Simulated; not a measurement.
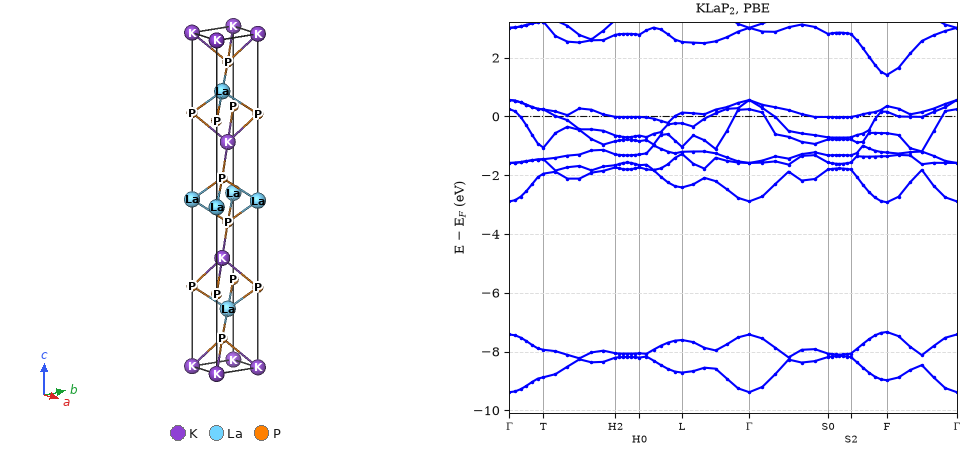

Band structure, beside the structure. Energies are counted from the Fermi level. The path runs straight from each named point to the next. The path has few k points, so lines between them are rough.

Calculation on KLaP₂, space group R-3m (No. 166), 4 atoms in the cell, a structure borrowed from another compound.

Level of theory: DFT with PBE, PAW plane waves, no spin polarisation, 10×10×10 k mesh, Fermi-Dirac smearing of 0.1 eV.

Question: Does this material conduct, going by its bands?

Answer: A metal: bands cross the Fermi level along this path.

Question: By band count a gap could open at this filling. What closes it?

Answer: The last band that the electron count would fill rises to 0.56 eV above the Fermi level at Γ, leaving holes there, and the next band dips to 0.22 eV below it between H0 and L, holding electrons: an overlap of 0.78 eV.

The structure was built from a prototype or by substitution, so it need not be a known phase. The cell is at 16 GPa in this functional.

Time and hardware: the run behind this (4 atoms in its input) took 48 s of wall time on one thread (processor not recorded). The program was a development build.
